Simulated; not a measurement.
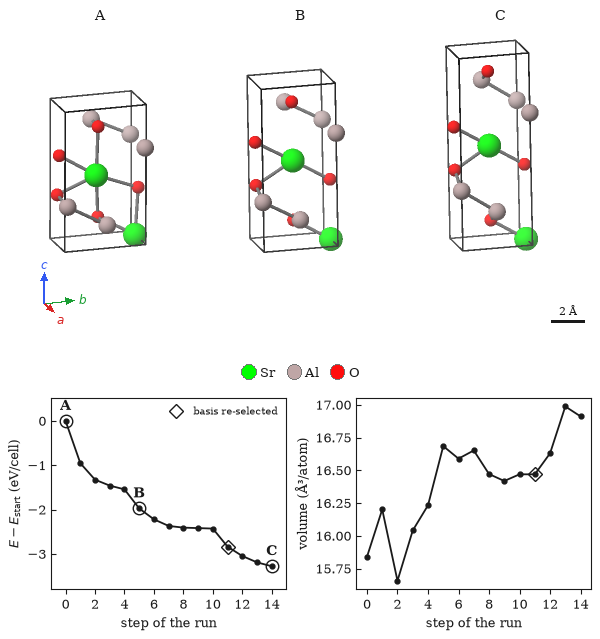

Frames of a relaxation of a crystal of SrAl₂O₂ (a generated structure, set up in P1) (coarse preliminary run), marked on the history of the run. Style: ball-and-stick. Shown: the cell of the calculation, slightly off an axis.

The calculation used an electronic-structure code, DFT PBE, scalar-relativistic, plane waves, PAW.

The input:
```yaml
crystal:
  lattice:
    - [0.0059985391, -0.0347874638, -3.56708708]
    - [2.4527465946, -4.4321190133, -0.0460340489]
    - [-7.5169306593, -4.5237392329, -0.0293621759]
  atoms:
    - { symbol: Sr, position: [0.5283837077, 0.9530283849, 1.0263245552] }
    - { symbol: Sr, position: [0.5880308482, 0.4613870368, 0.4843487492] }
    - { symbol: Al, position: [0.0319685591, 0.4983465521, 0.8301220821] }
    - { symbol: Al, position: [-0.0230106207, 0.0381526557, 0.3184606075] }
    - { symbol: Al, position: [-0.0099446392, -0.0088679946, 0.6907519919] }
    - { symbol: Al, position: [-0.0459195224, 0.5312667553, 0.1592062083] }
    - { symbol: O, position: [0.5164184372, 0.4965163468, 0.8229017484] }
    - { symbol: O, position: [0.476005468, -0.0001097284, 0.3582801428] }
    - { symbol: O, position: [0.4697421588, 0.0263917393, 0.6361920981] }
    - { symbol: O, position: [0.4683256033, 0.503888252, 0.1734118166] }
basis:
  ecutwfc: 420
kpoints:
  mp_grid: { grid: [6, 4, 4] }
hamiltonian:
  xc: pbe
scf:
  occupations: { method: gaussian, width: 0.2 }
  lower_state_search: "off"
output:
  forces: true
  stress: true
  eigenvalues: true
relax:
  adjacent_minimum: "off"
  f_tol: 0.025
  max_steps: 60
  cell: { stress_tol: 0.25 }
```

Launched with:
```bash
dft run input.yaml --threads 1 --pin off --max-ram 2560MiB --backend cpu --events-out ev --progress --plain --runs-dir out
```

Question: What happens along the run?

Answer: The run was cut off at its time limit before the relaxation converged, so the last structure is only a point on the way. Over 13 accepted moves (14 points after the start) the energy falls by 3.275 eV per cell of the calculation. Largest force component: 2 eV/Å at the start, 0.22 eV/Å at the end. The pressure goes from 4.70 to 0.48 GPa. The SCF was repeated once at an unchanged geometry on a basis and grid sized afresh for the cell, which shifted the energy by 0.407 eV per cell of the calculation at most. The atom that moves furthest relative to the cell is O7 (0.78 Å along +c). Largest moves by element: O 0.78 Å, Al 0.42 Å, Sr 0.39 Å. The volume changes by +6.8 %, with a 3.567 → 3.213 Å (−9.9 %), b 5.066 → 4.363 Å (−13.9 %), c 8.773 → 12.064 Å (+37.5 %), α 87.9° → 89.9°, β 89.6° → 89.9°, γ 88.9° → 90.0°. Among the contacts that change: Sr2–O10 2.764 → 4.671 Å, Sr1–O8 2.935 → 4.679 Å, Sr2–O7 2.991 → 4.666 Å, Sr1–O9 3.437 → 4.684 Å. Near contacts open: Sr1–O8 (2.93 → 4.68 Å), Sr2–O10 (2.76 → 4.67 Å), Sr2–O7 (2.99 → 4.67 Å). Among the angles between lasting bonds that change: O7–Al3–O7 175.9° → 120.1°, Al3–O7–Al3 175.9° → 120.1°, O10–Al6–O10 168.3° → 120.2°. The space group stays P1 (No. 1). Cost: 9.6 min on 1 thread of Intel(R) Xeon(R) Processor @ 2.70GHz, with other jobs on the host, peak memory 0.55 GiB. Energy changes below include the shifts from bases selected anew. From step 0 to 5: Sr and O atoms move most (0.41 Å), volume +5.3 %, energy −1.972 eV per cell of the calculation. From step 5 to 14: O7 moves most (0.30 Å), volume +1.4 %, energy −1.302 eV per cell of the calculation.

| step | E − E(0), meV/atom | largest force component, eV/Å | pressure, GPa | volume, Å³/atom | note |
| --- | --- | --- | --- | --- | --- |
| 0 | 0.00 | 2.0500 | 4.70 | 15.840 |  |
| 1 | -95.18 | 1.1592 | 1.15 | 16.202 |  |
| 2 | -132.36 | 0.5059 | 2.66 | 15.658 |  |
| 3 | -145.72 | 0.2546 | 0.76 | 16.041 |  |
| 4 | -154.14 | 0.3057 | 1.14 | 16.234 |  |
| 5 | -197.23 | 0.8222 | -0.91 | 16.685 |  |
| 6 | -221.71 | 0.6396 | -1.02 | 16.590 |  |
| 7 | -236.62 | 0.5104 | -1.10 | 16.652 |  |
| 8 | -240.43 | 0.3204 | -0.18 | 16.472 |  |
| 9 | -241.50 | 0.2384 | 0.61 | 16.419 |  |
| 10 | -242.57 | 0.0065 | 0.02 | 16.470 |  |
| 11 | -283.26 | 0.0218 | 2.28 | 16.470 | same geometry, new basis |
| 12 | -304.37 | 0.0178 | 1.89 | 16.630 |  |
| 13 | -318.72 | 0.0781 | 0.42 | 16.988 |  |
| 14 | -327.47 | 0.2229 | 0.48 | 16.912 |  |
